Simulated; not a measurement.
Band-structure calculation of CaGe₄

The run: band-structure calculation of CaGe₄ (P4/mmm, 10 atoms in the cell). Method and program: DFT PBE, scalar-relativistic, plane waves, PAW, no spin polarisation.

The structure was made by a generator, so it may or may not be a known phase. Figures and captions count atoms from 1; the log counts them from 0 in places.

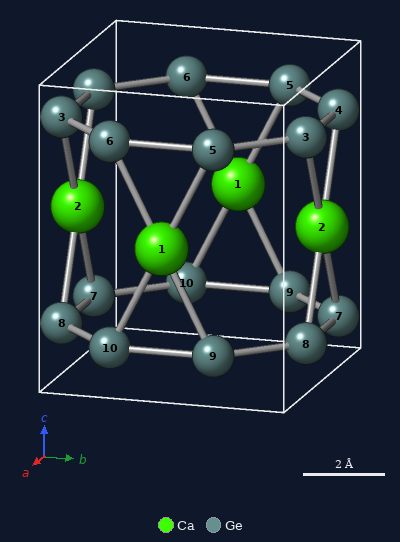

The structure as given in the input (ball-and-stick view of the cell of the calculation, seen slightly off an axis; atoms are numbered from 1 in the order of the input). An atom can appear more than once, as a periodic image.

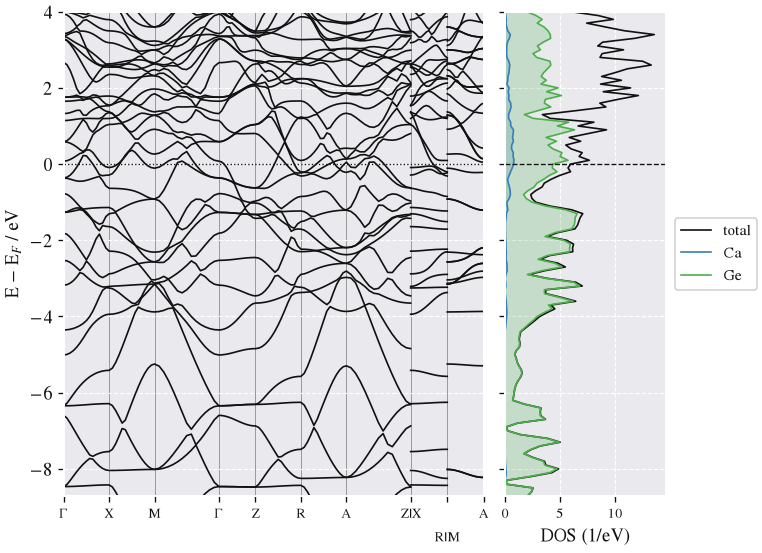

Band structure along Γ–X–M–Γ–Z–R–A–Z|X–R|M–A and density of states (projected on Löwdin-orthogonalised atomic shells), with energies from the Fermi level. Bands cross the Fermi level: a metal at this level of theory.

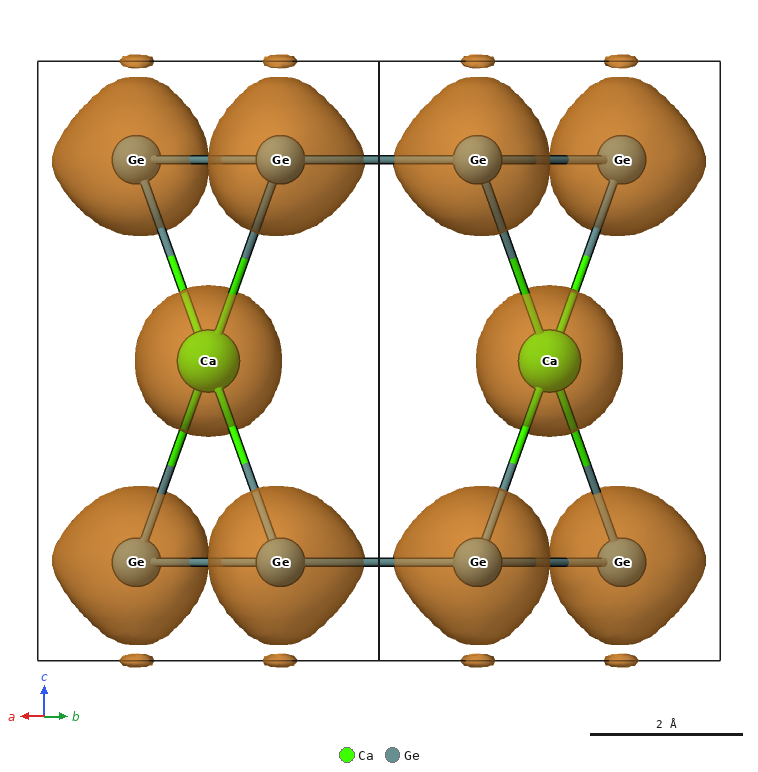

Isosurface of the valence charge density (pseudo) at 0.4 e/Å³ (orange), seen along [110]. Sticks mark near contacts. The outline is the cell set on symmetry axes. At this value the density breaks into separate islands; it holds about 80 % of the electrons treated as valence (semicore included). It is pinched off along the Ge–Ge (2.60 Å), Ca–Ge (2.98 Å) and Ge–Ge (2.69 Å) contacts. On the grid the lowest density along these lines, outside the cores, is 0.34 e/Å³ (Ge–Ge, 2.60 Å), 0.16 e/Å³ (Ca–Ge, 2.98 Å) and 0.27 e/Å³ (Ge–Ge, 2.69 Å). In a PAW calculation such maps are meaningful between the atoms, not at the nuclei.

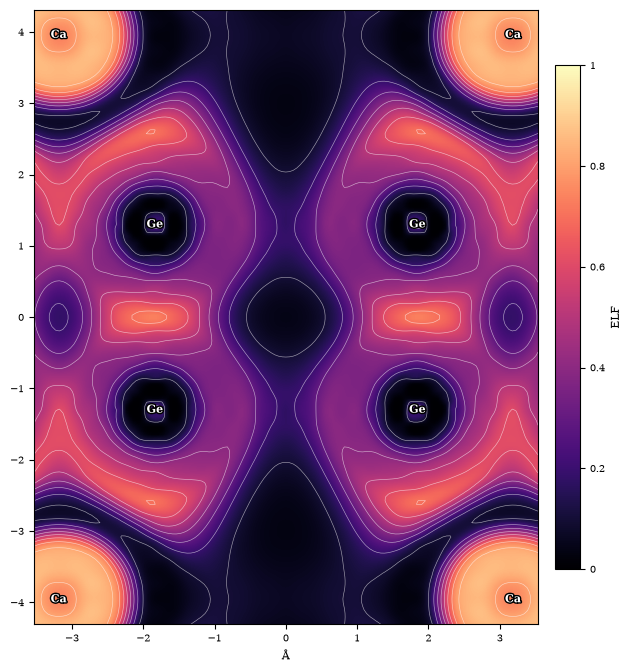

Electron localisation function on the (100) plane of the conventional cell. Atoms in the plane: Ca and Ge. Ca–Ge (2.98 Å): the ELF is about 0.35 at the midpoint (a largely ionic contact). The strong features right at Ca lie inside the PAW spheres (semicore, d or f shells) and say nothing about bonding.

The input and output of the run follow.

### Input
```yaml
crystal:
  lattice:
    - [6.3707613095, 0.0, 0.0]
    - [0.0, 6.3707613095, 0.0]
    - [0.0, 0.0, 7.9147606398]
  atoms:
    - { symbol: Ca, position: [0.0, 0.5, 0.5] }
    - { symbol: Ca, position: [0.5, 0.0, 0.5] }
    - { symbol: Ge, position: [0.7111178261, 0.0, 0.8358121937] }
    - { symbol: Ge, position: [0.2888821739, 0.0, 0.8358121937] }
    - { symbol: Ge, position: [0.0, 0.7111178261, 0.8358121937] }
    - { symbol: Ge, position: [0.0, 0.2888821739, 0.8358121937] }
    - { symbol: Ge, position: [0.2888821739, 0.0, 0.1641878063] }
    - { symbol: Ge, position: [0.7111178261, 0.0, 0.1641878063] }
    - { symbol: Ge, position: [0.0, 0.7111178261, 0.1641878063] }
    - { symbol: Ge, position: [0.0, 0.2888821739, 0.1641878063] }
basis:
  ecutwfc: 420
kpoints:
  mp_grid: { grid: [6, 6, 6] }
  band_path:
    path:
      - [[0.0, 0.0, 0.0], [0.0, 0.5, 0.0], [0.5, 0.5, 0.0], [0.0, 0.0, 0.0], [0.0, 0.0, 0.5], [0.0, 0.5, 0.5], [0.5, 0.5, 0.5], [0.0, 0.0, 0.5]]
      - [[0.0, 0.5, 0.0], [0.0, 0.5, 0.5]]
      - [[0.5, 0.5, 0.0], [0.5, 0.5, 0.5]]
    npoints: 14
hamiltonian:
  xc: pbe
scf:
  occupations: { method: gaussian, width: 0.1 }
  n_extra_bands: 25
output:
  forces: true
  stress: true
  eigenvalues: true
  populations: true
  dos: { projected: true, de: 0.02, nscf_kmesh: { grid: [8, 8, 8] } }
  bader: true
  write_density: true
  write_potential: true
  elf: true
  volumetric_format: npy
```

Launch command:
```bash
dft run input.yaml --threads 1 --pin off --max-ram 2560MiB --backend cpu --events-out ev --progress --plain --runs-dir out
```

### Output
```
scf.n_extra_bands = 25 over 66 filled bands (N_el = 132.0): the run solves 91 bands
Engine: dft, x86_64-unknown-linux-gnu
Pseudopotentials: kind: paw
Pseudopotential: Ca, paw, valence charge 10, recommended cutoff 420 eV (normal), Ca.paw
Pseudopotential: Ge, paw, valence charge 14, recommended cutoff 420 eV (normal), Ge.paw
Functional definition: PBE
  parameter kappa = 0.804
  parameter beta = 0.06672455060314922
  exchange = pbe_x(kappa = kappa, mu = beta*pi^2/3)
  correlation = pbe_c(beta = beta)
Crystal: 10 atoms, lattice volume = 321.233 Å³
Basis set: ecut = 420 eV, 6255 PW (Γ), exchange–correlation on 90×90×108 points (8 copies of the dense FFT grid, shifted against one another)
Bands: 91, of which v1, the nominal top of the filled ones, is band 66 counted from 1 (65 counted from 0)
Symmetry: 16 space group operations
Space group: P4/mmm (ITA 123), of the structure as read, at distance tolerance 6.8e-5 Å
k-points: 40 of 216
Non-local potential: Ca, projectors of the file, l = 0: 3, l = 1: 2, l = 2: 2
Non-local potential: Ge, projectors of the file, l = 0: 2, l = 1: 2, l = 2: 3, l = 3: 1
PAW form: soft (Blöchl's): semilocal exchange-correlation on the pseudo side does not see the compensation charge
PAW one-centre angular grid: Ca, 110 points (default); XC on 64 Gauss nodes
PAW one-centre angular grid: Ge, 590 points (default); XC on 64 Gauss nodes
Initial density: superposition of atomic densities (neutral atoms: chi_scale 0, normalization atom), corrected by the library's trained network
Initial wavefunctions: pseudopotential atomic-orbital guess
Functional: x = pbe(κ = 0.804, μ = 0.2195149727645171), c = pbe(β = 0.06672455060314922)
SCF iter   1: F=—  HF=-37991.696593 eV  |F-HF|=—  |Δ(HF+E_count)|=         —  Δρ=3.08e-3  dr2=2.16e-1  ethr=1.77e-3  ⟨swp⟩=8.2  Hψ=15927  notcnv=0  defer=116
preconditioner: auto → LDOS  [metal: Δε(μ)=0.008 eV  Ē_g=21.827 eV  σ=0.100 eV  W_gap=0.05  n_scr=80 (ndim 8)  ℏωp=23.4 eV  f_vac=0.215  D(μ)=6.41/eV (n_scr^D=36)  β→1.0]
SCF iter   2: F=—  HF=-37991.661878 eV  |F-HF|=—  |Δ(HF+E_count)|=   3.47e-2  Δρ=1.28e-3  dr2=2.99e-2  ethr=1.64e-4  ⟨swp⟩=1.5  Hψ=4241  notcnv=0  defer=203
SCF iter   3: F=—  HF=-37991.658658 eV  |F-HF|=—  |Δ(HF+E_count)|=   3.22e-3  Δρ=4.25e-4  dr2=1.19e-3  ethr=2.26e-5  ⟨swp⟩=2.0  Hψ=3606  notcnv=0  defer=203
SCF iter   4: F=—  HF=-37991.658615 eV  |F-HF|=—  |Δ(HF+E_count)|=   4.33e-5  Δρ=2.47e-4  dr2=3.74e-4  ethr=9.02e-7  ⟨swp⟩=2.0  Hψ=5559  notcnv=0  defer=203
SCF iter   5: F=—  HF=-37991.658524 eV  |F-HF|=—  |Δ(HF+E_count)|=   9.13e-5  Δρ=6.96e-5  dr2=3.90e-5  ethr=2.84e-7  ⟨swp⟩=2.0  Hψ=5536  notcnv=0  defer=203
SCF iter   6: F=—  HF=-37991.658845 eV  |F-HF|=—  |Δ(HF+E_count)|=   3.22e-4  Δρ=2.97e-5  dr2=4.96e-6  ethr=2.95e-8  ⟨swp⟩=3.0  Hψ=6540  notcnv=0  defer=520
SCF iter   7: F=—  HF=-37991.658845 eV  |F-HF|=—  |Δ(HF+E_count)|=   6.54e-7  Δρ=6.59e-6  dr2=4.47e-7  ethr=3.76e-9  ⟨swp⟩=2.0  Hψ=5549  notcnv=0  defer=520
SCF iter   8: F=-37991.658845 eV  HF=-37991.658845 eV  |F-HF|=6.83e-9  |Δ(HF+E_count)|=   1.29e-7  Δρ=2.13e-6  dr2=4.81e-8  ethr=7.58e-11  ⟨swp⟩=16.7  Hψ=26835  notcnv=0
SCF 1 converged in 8 iterations: F = -37991.658845 eV  dr2 = 4.81e-8
  greatest PAW one-centre occupation: 0.998 electrons in one spin orbital (limit 2), on the Ge atom at site 8 (counted from 0), in its partial waves of l = 2
NSCF: frozen V_eff on 129 k-points
NSCF: frozen V_eff on 75 k-points
SCF converged after 8 iterations
Free energy (F): -37991.658845 eV
Harris-Foulkes:  -37991.658845 eV  (|F-HF|=6.83e-9)
Internal energy: -37991.628713 eV  (E = F + TS)
E sigma→0 (E₀):  -37991.643779 eV
Entropy (-TS):   -0.030132 eV (-3.013 meV/atom)
Fermi energy:    5.536955 eV
--- Per-component energies (eV) ---
  E_band       = -1851.806806
  E_kinetic    = 1437.814072
  E_local      = -27355.242801  (includes V_loc(G=0)·N_el)
  E_nonlocal   = 3460.295989
  E_hartree    = 12031.111359
  E_xc         = -874.871232
  E_vxc        = -852.948401  (∫ρ·V_xc dr)
  E_paw        = -17859.879601  (= ΣΔE_a)
  E_vpaw       = -2603.957449  (= ΣTr[D̂ρ^β])
  E_aug_tail   = 0.002555  (compensation charges beyond the density's cutoff)
  E_ewald      = -8830.859054
  E_smearing   = -0.030132  (= −TS)
  E_closure    = 0.000000  (closes the sum)
  Σ components = -37991.658845   (vs F -37991.658845, Δ=0.00e0)
--- Forces (eV/Å), atoms counted from 1 ---
  atom   1  Ca     0.00000000    -0.00000000     0.00000000
  atom   2  Ca     0.00000000     0.00000000     0.00000000
  atom   3  Ge     0.00456195     0.00000000     0.00068649
  atom   4  Ge    -0.00456195     0.00000000     0.00068649
  atom   5  Ge     0.00000000     0.00456195     0.00068649
  atom   6  Ge     0.00000000    -0.00456195     0.00068649
  atom   7  Ge    -0.00456195     0.00000000    -0.00068649
  atom   8  Ge     0.00456195    -0.00000000    -0.00068649
  atom   9  Ge     0.00000000     0.00456195    -0.00068649
  atom  10  Ge     0.00000000    -0.00456195    -0.00068649
  max |Σ_I F_I| component: 3.47e-17 eV/Å
--- Stress (GPa, compression-positive) ---
        0.023408       0.000000       0.000000
        0.000000       0.023408       0.000000
        0.000000       0.000000      -0.024258
  P = ⅓ Tr σ = 0.0075 GPa (0.075 kbar)
--- Band table (eV; the first three rows and the last of 40) ---
  k-point 0: bands = ["-36.5071", "-36.5060", "-19.1529", "-19.1238", "-19.1237", "-19.1160", "-19.1133", "-19.1133", "-19.0957", "-19.0758", "-19.0738", "-19.0738", "-19.0610", "-19.0424", "-19.0335", "-19.0335", "-19.0184", "-19.0146", "-19.0145", "-19.0070", "-19.0070", "-18.9961", "-18.9815", "-18.9812", "-18.9809", "-18.9809", "-18.9798", "-18.9798", "-18.9764", "-18.9716", "-18.9716", "-18.9692", "-18.9692", "-18.9613", "-18.9282", "-18.9275", "-18.9275", "-18.9006", "-18.8967", "-18.8922", "-18.8773", "-18.8773", "-17.6368", "-17.6368", "-17.5052", "-17.5052", "-17.4293", "-17.4241", "-6.3485", "-4.1572", "-3.2784", "-2.9274", "-2.9274", "-1.0588", "-0.8076", "-0.8076", "0.5274", "1.1837", "2.3589", "3.0110", "3.7233", "4.2688", "4.2688", "4.7628", "5.1730", "5.1730", "5.6136", "6.1237", "6.1237", "6.6791", "6.8622", "7.1868", "7.2930", "7.2930", "8.1998", "8.8232", "8.8232", "8.8843", "8.8973", "8.9616", "9.4752", "9.5292", "9.5292", "9.6106", "9.6179", "9.7457", "9.7457", "10.1336", "11.1597", "11.4027", "11.4027"]
  k-point 1: bands = ["-36.5071", "-36.5060", "-19.1530", "-19.1238", "-19.1237", "-19.1160", "-19.1131", "-19.1131", "-19.0962", "-19.0773", "-19.0739", "-19.0739", "-19.0613", "-19.0424", "-19.0334", "-19.0334", "-19.0184", "-19.0148", "-19.0132", "-19.0068", "-19.0068", "-18.9979", "-18.9815", "-18.9809", "-18.9809", "-18.9804", "-18.9796", "-18.9796", "-18.9764", "-18.9717", "-18.9717", "-18.9691", "-18.9691", "-18.9595", "-18.9282", "-18.9277", "-18.9277", "-18.9006", "-18.8967", "-18.8913", "-18.8778", "-18.8778", "-17.6367", "-17.6367", "-17.5052", "-17.5052", "-17.4294", "-17.4243", "-6.3360", "-4.1954", "-3.2548", "-2.9305", "-2.9305", "-1.1291", "-0.7983", "-0.7983", "0.5734", "1.3076", "2.3028", "3.0282", "3.9044", "4.2571", "4.2571", "4.6979", "5.0857", "5.0857", "5.2242", "6.2600", "6.2600", "6.3823", "7.2883", "7.3487", "7.3487", "7.3753", "8.2284", "8.6470", "8.6470", "8.8601", "8.9009", "9.0478", "9.2573", "9.3698", "9.3698", "9.4137", "9.4540", "10.0738", "10.0738", "10.4508", "11.1512", "11.1833", "11.1833"]
  k-point 2: bands = ["-36.5071", "-36.5060", "-19.1533", "-19.1238", "-19.1237", "-19.1160", "-19.1126", "-19.1126", "-19.0973", "-19.0798", "-19.0740", "-19.0740", "-19.0621", "-19.0424", "-19.0333", "-19.0333", "-19.0184", "-19.0157", "-19.0107", "-19.0062", "-19.0062", "-19.0006", "-18.9815", "-18.9809", "-18.9809", "-18.9793", "-18.9793", "-18.9788", "-18.9764", "-18.9718", "-18.9718", "-18.9691", "-18.9691", "-18.9566", "-18.9282", "-18.9280", "-18.9280", "-18.9006", "-18.8967", "-18.8895", "-18.8788", "-18.8788", "-17.6367", "-17.6367", "-17.5050", "-17.5050", "-17.4297", "-17.4245", "-6.3102", "-4.2708", "-3.2044", "-2.9367", "-2.9367", "-1.2675", "-0.7796", "-0.7796", "0.6551", "1.6336", "2.1792", "3.0651", "4.2302", "4.2302", "4.3172", "4.4860", "4.5746", "4.9603", "4.9603", "6.3342", "6.4813", "6.4813", "7.4905", "7.5110", "7.5110", "7.8972", "8.0385", "8.3686", "8.3686", "8.4790", "8.9030", "8.9080", "8.9726", "9.1517", "9.1760", "9.1760", "10.0045", "10.3503", "10.3503", "10.7894", "10.9893", "10.9893", "11.3254"]
  k-point 39: bands = ["-36.5065", "-36.5065", "-19.1630", "-19.1539", "-19.1236", "-19.1236", "-19.0968", "-19.0704", "-19.0704", "-19.0642", "-19.0642", "-19.0551", "-19.0551", "-19.0479", "-19.0394", "-19.0392", "-19.0392", "-19.0373", "-19.0290", "-19.0198", "-18.9970", "-18.9970", "-18.9931", "-18.9931", "-18.9863", "-18.9829", "-18.9829", "-18.9826", "-18.9718", "-18.9639", "-18.9507", "-18.9428", "-18.9428", "-18.9417", "-18.9388", "-18.9331", "-18.9310", "-18.9259", "-18.9158", "-18.8973", "-18.8973", "-18.8608", "-17.6442", "-17.6287", "-17.5141", "-17.4970", "-17.4272", "-17.4272", "-5.4356", "-4.6175", "-4.6175", "-3.3349", "-2.6885", "-2.6885", "0.2420", "1.6687", "2.5643", "2.7281", "2.9319", "2.9319", "3.1584", "3.3437", "3.3437", "4.3279", "4.3279", "5.3191", "5.5862", "5.6714", "5.6714", "5.9552", "6.8723", "7.1369", "7.3972", "7.4057", "7.5802", "7.5802", "8.2829", "8.2829", "8.5709", "8.5709", "8.8706", "8.8706", "8.8892", "9.2193", "9.2601", "10.1877", "10.6260", "10.6260", "10.8662", "11.6966", "11.7605"]
--- Löwdin populations: 10 sites ---
  site symbol       q [e]
     0     Ca      8.5281
     1     Ca      8.5281
     2     Ge     14.2613
     3     Ge     14.2613
     4     Ge     14.2613
     5     Ge     14.2613
     6     Ge     14.2613
     7     Ge     14.2613
     8     Ge     14.2613
     9     Ge     14.2613
  spilling = 0.006466 (of n_electrons = 132.000000)
--- Bader charges: 10 sites ---
  site symbol  charge [e]  shift [e]
     0     Ca      1.1963     0.0001
     1     Ca      1.1963     0.0001
     2     Ge     -0.2991     0.0000
     3     Ge     -0.2991     0.0000
     4     Ge     -0.2991     0.0000
     5     Ge     -0.2991     0.0000
     6     Ge     -0.2991     0.0000
     7     Ge     -0.2991     0.0000
     8     Ge     -0.2991     0.0000
     9     Ge     -0.2991     0.0000
  estimated error of the sums over rays = 3.6e-4 e
```

### File bader_charges.tsv
```
# site	symbol	x_ang	y_ang	z_ang	partial_charge_e	electrons	volume_ang3	relative_density_drop	shared_charge_e	partial_wave_shift_e
# quadrature_error_electrons = 3.6e-4
0	Ca	0.0000	3.1854	3.9574	1.19633	18.80367	26.89	-	1.19633	0.00007
1	Ca	3.1854	0.0000	3.9574	1.19631	18.80369	26.89	-	1.19631	0.00007
2	Ge	4.5304	0.0000	6.6153	-0.29908	32.29908	31.50	-	-0.29908	0.00002
3	Ge	1.8404	0.0000	6.6153	-0.29908	32.29908	31.50	-	-0.29908	0.00002
4	Ge	0.0000	4.5304	6.6153	-0.29909	32.29909	31.50	-	-0.29909	0.00002
5	Ge	0.0000	1.8404	6.6153	-0.29908	32.29908	31.50	-	-0.29908	0.00002
6	Ge	1.8404	0.0000	1.2995	-0.29907	32.29907	31.50	-	-0.29907	0.00002
7	Ge	4.5304	0.0000	1.2995	-0.29909	32.29909	31.50	-	-0.29909	0.00002
8	Ge	0.0000	4.5304	1.2995	-0.29908	32.29908	31.50	-	-0.29908	0.00002
9	Ge	0.0000	1.8404	1.2995	-0.29908	32.29908	31.50	-	-0.29908	0.00002
```

### File populations.tsv
```
# site	symbol	l	j	q
# orbitals = lowdin
# n_electrons = 132.000000
# spilling = 0.006466
0	Ca	0_3S	-	1.987868
0	Ca	0_4S	-	0.554811
0	Ca	1_3P	-	5.985401
1	Ca	0_3S	-	1.987868
1	Ca	0_4S	-	0.554811
1	Ca	1_3P	-	5.985401
2	Ge	0_4S	-	1.559028
2	Ge	1_4P	-	2.704561
2	Ge	2_3D	-	9.997697
3	Ge	0_4S	-	1.559028
3	Ge	1_4P	-	2.704561
3	Ge	2_3D	-	9.997697
4	Ge	0_4S	-	1.559028
4	Ge	1_4P	-	2.704561
4	Ge	2_3D	-	9.997697
5	Ge	0_4S	-	1.559028
5	Ge	1_4P	-	2.704561
5	Ge	2_3D	-	9.997697
6	Ge	0_4S	-	1.559028
6	Ge	1_4P	-	2.704561
6	Ge	2_3D	-	9.997697
7	Ge	0_4S	-	1.559028
7	Ge	1_4P	-	2.704561
7	Ge	2_3D	-	9.997697
8	Ge	0_4S	-	1.559028
8	Ge	1_4P	-	2.704561
8	Ge	2_3D	-	9.997697
9	Ge	0_4S	-	1.559028
9	Ge	1_4P	-	2.704561
9	Ge	2_3D	-	9.997697
```

### Results in brief

| quantity | value |
| --- | --- |
| outcome | converged |
| space group (tolerance 0.01 Å) | P4/mmm (123) |
| electrons treated | 132 |
| free energy | −37991.6588 eV |
| Fermi energy | 5.537 eV |
| gap on the k-point mesh | none (metallic) |
| pressure | 0.01 GPa |
| largest force (length of the vector) | 0.005 eV/Å |
| hardware | 1 thread of AMD EPYC (Zen 5), 16 GiB of memory available, shared host |
| wall time | 2.1 min |
| peak memory | 2.1 GiB |
